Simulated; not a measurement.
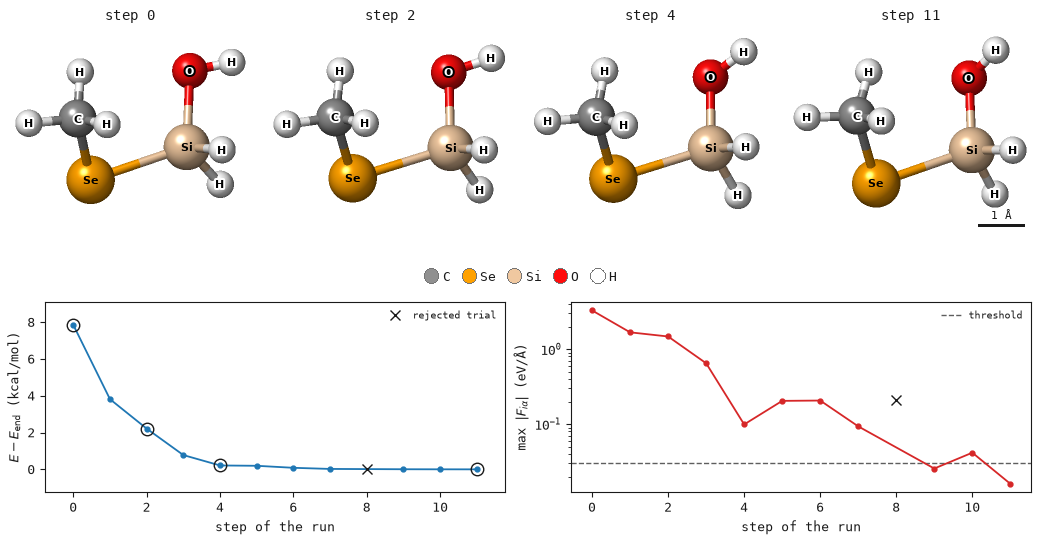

Frames of a relaxation of CH$_{6}$OSeSi (coarse preliminary run), marked on the history of the run. A ball-and-stick model, seen at a tilt.

The start comes from a force field.

Computed with RKS PBE-D4/def2-SVP.

Input
```yaml
crystal:
  periodic: [false, false, false]
  atoms:
    - {symbol: C, position_ang: [-1.192000, 1.112700, -0.553400]}
    - {symbol: Se, position_ang: [-1.601100, -0.683600, -0.034000]}
    - {symbol: Si, position_ang: [0.526300, -0.984500, 0.641800]}
    - {symbol: O, position_ang: [1.691000, -0.823200, -0.690600]}
    - {symbol: H, position_ang: [-0.460800, 1.171700, -1.374200]}
    - {symbol: H, position_ang: [-0.898900, 1.761900, 0.310200]}
    - {symbol: H, position_ang: [-2.146200, 1.610500, -0.958400]}
    - {symbol: H, position_ang: [0.737600, -2.311000, 1.233600]}
    - {symbol: H, position_ang: [0.902200, 0.043500, 1.709100]}
    - {symbol: H, position_ang: [2.525000, -0.949200, -0.281100]}
basis:
  gaussian: {orbitals: def2-SVP}
hamiltonian: {xc: pbe, dispersion: d4}
relax: {f_tol: 0.03, max_steps: 200}
```

Command:
```bash
dft run in.yaml --threads 4 --pin off --events-out ev --progress --plain --max-ram 10444MiB
```

Describe the path.

Answer. The energy falls by 7.85 kcal/mol in 10 accepted moves (11 points after the start). The largest force component goes from 3.3 to 0.016 eV/Å. The line search rejected the trial step at point 8 of the run, counted from 0. H10 moves most after the best rigid fit: 0.64 Å. Largest moves by element: H 0.64 Å, Se 0.19 Å, O 0.18 Å, Si 0.15 Å, C 0.07 Å. Among the contacts that change: Si3–O4 1.777 → 1.688 Å, C1–Se2 1.914 → 1.980 Å, C1–H7 1.150 → 1.106 Å, O4–H10 0.938 → 0.973 Å. Bond angles that change, for instance: Si3–O4–H10 104.1° → 113.7°, Se2–Si3–H8 112.2° → 104.6°, H6–C1–H7 103.8° → 109.6°. Among other motions, groups turn about Si3–O4 by about 55°. The run took 13 s on 4 threads of Arm Neoverse V2, with other jobs on the host. From step 0 to 2: H8 moves most (0.13 Å), energy −5.64 kcal/mol. From step 2 to 4: H10 moves most (0.32 Å), energy −2.00 kcal/mol. From step 4 to 11: H10 moves most (0.27 Å), energy −0.21 kcal/mol.

```csv
step,"E − E(0), kcal/mol","largest force component, eV/Å",note
0,0.00,3.2967,
1,-4.04,1.6811,
2,-5.64,1.4796,
3,-7.07,0.6499,
4,-7.64,0.0992,
5,-7.66,0.2046,
6,-7.77,0.2066,
7,-7.83,0.0935,
8,-7.81,0.2080,rejected
9,-7.84,0.0256,
10,-7.85,0.0416,
11,-7.85,0.0160,
```
